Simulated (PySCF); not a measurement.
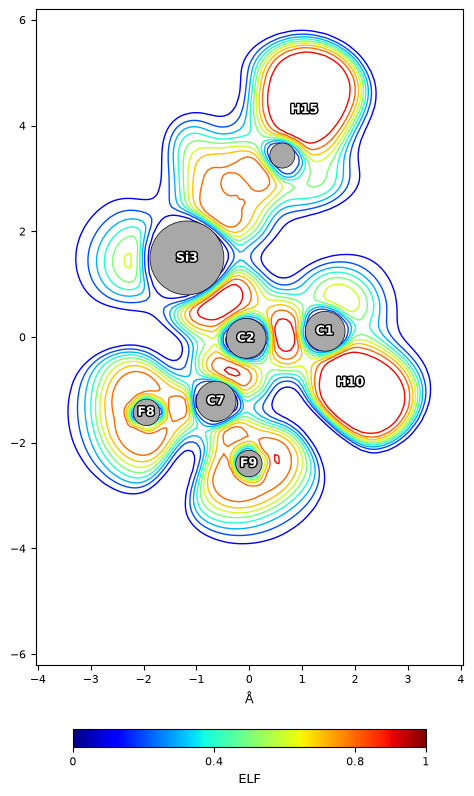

*C4H6F2O2Si (SMILES CC([SiH2]OC=O)=C(F)F). ELF on the plane of atoms C2, C1 and H10. Grey discs cover the atomic cores.*

Geometry: GFN2-xTB.

These are results of CAM-B3LYP/def2-SVPD, SCF density, gas phase in PySCF, not measurements.

```xyz
15

C    -0.8735    0.5502    1.1775
C    -0.8301    0.3926   -0.3136
Si    0.5778   -0.5409   -1.1609
O     1.3534   -1.4747   -0.0140
C     2.1623   -1.0362    0.9202
O     2.4502    0.1059    1.1107
C    -1.7712    0.9201   -1.0735
F    -1.8075    0.8322   -2.4049
F    -2.8298    1.6147   -0.6614
H    -1.7417    1.1247    1.4910
H     0.0297    1.0527    1.5196
H    -0.9080   -0.4299    1.6517
H     1.5187    0.3903   -1.7715
H     0.1090   -1.6201   -2.0164
H     2.5563   -1.8736    1.5233
```

Question: Interpret the plot.

Answer:
- The plane passes through C, Si, F and H nuclei.
- C–C (1.32 Å): the ELF peaks at about 0.90 between the atoms: a multiple bond.
- C–F (1.33 Å): the ELF peaks at about 0.85 between the atoms: a shared but strongly polarised pair.
- C–Si (1.89 Å): the ELF peaks at about 0.95 between the atoms, as expected for localised, covalent bonding.
- C–H (1.09 Å): the ELF climbs to about 1 towards the hydrogen, as it does in any bond to H: an ordinary covalent bond to hydrogen.
- The ELF also peaks beside F9 and F8, away from the bonds: lone-pair regions.

Cost: the TDDFT CAM-B3LYP/def2-SVPD run behind this (15 atoms in its input) took 3.4 min of wall time on one thread of Intel Xeon at 2.5 GHz, with a peak memory of 1.1 GiB. The host was shared, so the time is rough.
